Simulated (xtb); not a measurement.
# triplet CH3BN2: levels of theory compared

Wanted: a comparison of 3 runs (GFN2-xTB, GFN0-xTB, GFN1-xTB) of triplet CH3BN2. 

The calculation is run with xtb 6.7.1.

10 further runs of the same task are left out: 10 set aside as unsound or not needed.

## Step 1: Starting point

CH3BN2 has 7 atoms, charge 0, and is taken as a triplet. As SMILES of the parent species, `[H]/N=C1/BN1`. Geometry: relaxed at GFN2-xTB. That shape belongs to the parent species and isn't relaxed for this state.

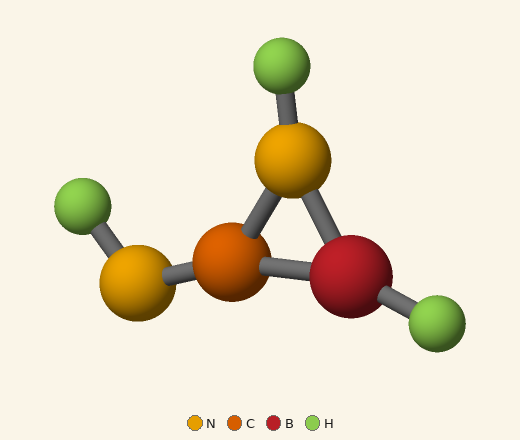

Viewed from a chosen angle; nitrogen amber, carbon orange, boron red, hydrogen green.

## Step 2: Energy and forces at GFN2-xTB (run 1)

The input, in.coord:

```
$coord angs
    -1.3703800     0.6058700    -0.8583900  N
    -0.5024800     0.2241000    -0.0544300  C
     0.2549500    -0.1058400     1.1997100  B
     0.7841000    -0.3500400    -0.0508800  N
    -1.1447000     0.4982000    -1.8476400  H
     0.5008800    -0.2093700     2.3194800  H
     1.4776200    -0.6629100    -0.7078400  H
$end
```

Launch:

```
$ xtb in.coord --json --chrg 0 -u 2 --gfn2 --grad > out.txt
```

Log:

```text
* xtb version 6.7.1
[...]
          :  # basis functions                  19          :
[...]
          :  # electrons                        20          :
[...]
          :  Hamiltonian                  GFN2-xTB          :
[...]
          :  net charge                          0          :
          :  unpaired electrons                  2          :
[...]
   *** convergence criteria satisfied after 13 iterations ***
[...]
         ::                     SUMMARY                     ::
         :::::::::::::::::::::::::::::::::::::::::::::::::::::
         :: total energy             -10.545133676918 Eh    ::
         :: gradient norm              0.109019844431 Eh/a0 ::
         :: HOMO-LUMO gap              1.611217982066 eV    ::
         ::.................................................::
         :: SCC energy               -10.706455000704 Eh    ::
         :: -> isotropic ES            0.038248725397 Eh    ::
         :: -> anisotropic ES          0.005909183799 Eh    ::
         :: -> anisotropic XC          0.007932314311 Eh    ::
         :: -> dispersion             -0.002639783772 Eh    ::
         :: repulsion energy           0.161321323786 Eh    ::
         :: add. restraining           0.000000000000 Eh    ::
         :: total charge              -0.000000000000 e     ::
         :::::::::::::::::::::::::::::::::::::::::::::::::::::
[...]
        11        1.0000           -0.2068389              -5.6284 (HOMO)
        12                         -0.1476277              -4.0172 (LUMO)
[...]
     #   Z          covCN         q      C6AA      α(0)
     1   7 N        1.770    -0.302    28.645     7.925
     2   6 C        2.724     0.102    25.723     8.303
     3   5 B        2.690     0.185    18.685     7.258
     4   7 N        2.610    -0.264    26.858     7.697
     5   1 H        0.860     0.181     1.211     1.724
     6   1 H        0.944    -0.049     4.051     3.147
     7   1 H        0.860     0.148     1.417     1.865
[...]
     #   Z sym  total        # sym  WBO       # sym  WBO       # sym  WBO
 ---------------------------------------------------------------------------
     1   7 N    3.115 --     2 C    1.795     5 H    0.909     3 B    0.254
                             4 N    0.125
     2   6 C    3.829 --     1 N    1.795     3 B    1.022     4 N    0.969
     3   5 B    3.418 --     4 N    1.155     2 C    1.022     6 H    0.957
                             1 N    0.254
     4   7 N    3.204 --     3 B    1.155     2 C    0.969     7 H    0.938
                             1 N    0.125
     5   1 H    0.963 --     1 N    0.909
     6   1 H    0.997 --     3 B    0.957
     7   1 H    0.977 --     4 N    0.938
 ---------------------------------------------------------------------------
[...]
molecular dipole:
                 x           y           z       tot (Debye)
 q only:        0.359      -0.161      -0.116
   full:        0.615      -0.277      -0.499       2.133
molecular quadrupole (traceless):
[...]
          | TOTAL ENERGY              -10.545133676918 Eh   |
          | GRADIENT NORM               0.109019844431 Eh/α |
          | HOMO-LUMO GAP               1.611217982066 eV   |
           -------------------------------------------------
[...]
```

Standard error:

```text
normal termination of xtb
```

It took 0.03 s on 1 thread of AMD EPYC 9R14 (Zen 4), shared host.

## Step 3: Energy and gradient at GFN0-xTB (run 2)

The input, start.xyz:

```xyz
7
CH3BN2
N     -1.370380     0.605870    -0.858390
C     -0.502480     0.224100    -0.054430
B      0.254950    -0.105840     1.199710
N      0.784100    -0.350040    -0.050880
H     -1.144700     0.498200    -1.847640
H      0.500880    -0.209370     2.319480
H      1.477620    -0.662910    -0.707840
```

Launch:

```
$ xtb --grad -u 2 --gfn 0 -- start.xyz > xtb.out 2> xtb.err
```

Log, shortened:

```text
* xtb version 6.7.1
[...]
          :  # basis functions                  22          :
[...]
          :  # electrons                        20          :
[...]
 Zeroth order Hamiltonian       ...        0 min,  0.000 sec ( 14.340%)
[...]
         ::                     SUMMARY                     ::
         :::::::::::::::::::::::::::::::::::::::::::::::::::::
         :: total energy             -10.801845277871 Eh    ::
         :: gradient norm              0.118902794720 Eh/a0 ::
         :: HOMO-LUMO gap              2.167472839777 eV    ::
         ::.................................................::
         :: H0 energy                -10.817920943989 Eh    ::
         :: repulsion energy           0.169509576331 Eh    ::
         :: electrostat energy        -0.108974199120 Eh    ::
         :: -> Gsolv                   0.000000000000 Eh    ::
         ::    -> Gsasa                0.000000000000 Eh    ::
         ::    -> Gshift               0.000000000000 Eh    ::
         :: dispersion energy         -0.001245096867 Eh    ::
         :: short-range corr.         -0.043214614226 Eh    ::
         :: add. restraining           0.000000000000 Eh    ::
         :: total charge               0.000000000000 e     ::
         :::::::::::::::::::::::::::::::::::::::::::::::::::::
[...]
        11        1.0000           -0.2671089              -7.2684 (HOMO)
        12                         -0.1874558              -5.1009 (LUMO)
[...]
          | TOTAL ENERGY              -10.801845277871 Eh   |
          | GRADIENT NORM               0.118902794720 Eh/α |
          | HOMO-LUMO GAP               2.167472839777 eV   |
           -------------------------------------------------
[...]
```

Standard error:

```text
normal termination of xtb
```

It took 0.03 s on 1 thread of AMD EPYC 9R14 (Zen 4), shared host.

## Step 4: Energy and gradient at GFN1-xTB (run 3)

The input, mol.xyz:

```xyz
7
start
N     -1.37038000     0.60587000    -0.85839000
C     -0.50248000     0.22410000    -0.05443000
B      0.25495000    -0.10584000     1.19971000
N      0.78410000    -0.35004000    -0.05088000
H     -1.14470000     0.49820000    -1.84764000
H      0.50088000    -0.20937000     2.31948000
H      1.47762000    -0.66291000    -0.70784000
```

Launch:

```
$ xtb mol.xyz --json --gfn 1 --uhf 2 --grad --parallel 1 | tee xtb.out
```

Log:

```text
* xtb version 6.7.1
[...]
          :  # basis functions                  22          :
[...]
          :  # electrons                        20          :
[...]
          :  Hamiltonian                  GFN1-xTB          :
[...]
          :  net charge                          0          :
          :  unpaired electrons                  2          :
[...]
   *** convergence criteria satisfied after 10 iterations ***
[...]
         ::                     SUMMARY                     ::
         :::::::::::::::::::::::::::::::::::::::::::::::::::::
         :: total energy             -11.311365142673 Eh    ::
         :: gradient norm              0.129212138053 Eh/a0 ::
         :: HOMO-LUMO gap              1.966683272764 eV    ::
         ::.................................................::
         :: SCC energy               -11.477876729103 Eh    ::
         :: -> electrostatic           0.030736798376 Eh    ::
         :: repulsion energy           0.168129483657 Eh    ::
         :: dispersion energy         -0.001617897227 Eh    ::
         :: halogen bond corr.         0.000000000000 Eh    ::
         :: add. restraining           0.000000000000 Eh    ::
         :: total charge              -0.000000000000 e     ::
         :::::::::::::::::::::::::::::::::::::::::::::::::::::
[...]
        11        1.0000           -0.2440616              -6.6413 (HOMO)
        12                         -0.1717874              -4.6746 (LUMO)
[...]
     #   Z sym  total        # sym  WBO       # sym  WBO       # sym  WBO
 ---------------------------------------------------------------------------
     1   7 N    3.019 --     2 C    1.738     5 H    0.877     3 B    0.230
                             4 N    0.136
     2   6 C    3.801 --     1 N    1.738     3 B    1.082     4 N    0.920
     3   5 B    3.435 --     4 N    1.141     2 C    1.082     6 H    0.945
                             1 N    0.230
     4   7 N    3.101 --     3 B    1.141     2 C    0.920     7 H    0.883
                             1 N    0.136
     5   1 H    0.946 --     1 N    0.877
     6   1 H    0.996 --     3 B    0.945
     7   1 H    0.940 --     4 N    0.883
 ---------------------------------------------------------------------------
[...]
          | TOTAL ENERGY              -11.311365142673 Eh   |
          | GRADIENT NORM               0.129212138053 Eh/α |
          | HOMO-LUMO GAP               1.966683272764 eV   |
           -------------------------------------------------
[...]
```

Standard error:

```text
normal termination of xtb
```

Wall time 0.03 s (1 thread of AMD EPYC 9R14 (Zen 4), shared host).

## Step 5: Overview of the runs

| run | level | energy (Eh) | dipole moment (D) | HOMO energy (eV) | LUMO energy (eV) | wall time |
| --- | --- | --- | --- | --- | --- | --- |
| 1 | GFN2-xTB | -10.545134 | 2.13 | -5.63 | -4.02 | 0.03 s |
| 2 | GFN0-xTB | -10.801845 | 3.66 | -7.27 | -5.10 | 0.03 s |
| 3 | GFN1-xTB | -11.311365 | 2.94 | -6.64 | -4.67 | 0.03 s |

## Step 6: What came out

| quantity | value |
| --- | --- |
| run 3: total energy | -11.31137 Eh |
| run 3: dipole moment | 2.94 D |
| run 3: HOMO energy (partly filled) | -6.64 eV |
| run 3: LUMO energy | -4.67 eV |
| run 3: dispersion energy | -4.25 kJ/mol |
| run 3: largest force on an atom | 4.978 eV/Å |

**Reading.** The dipole moment (its size) runs from 2.13 D (GFN2-xTB) to 3.66 D (GFN0-xTB). Force-field and semi-empirical energies have zeros of their own, so their totals don't compare. All runs together took 0.09 s, the longest 0.03 s.
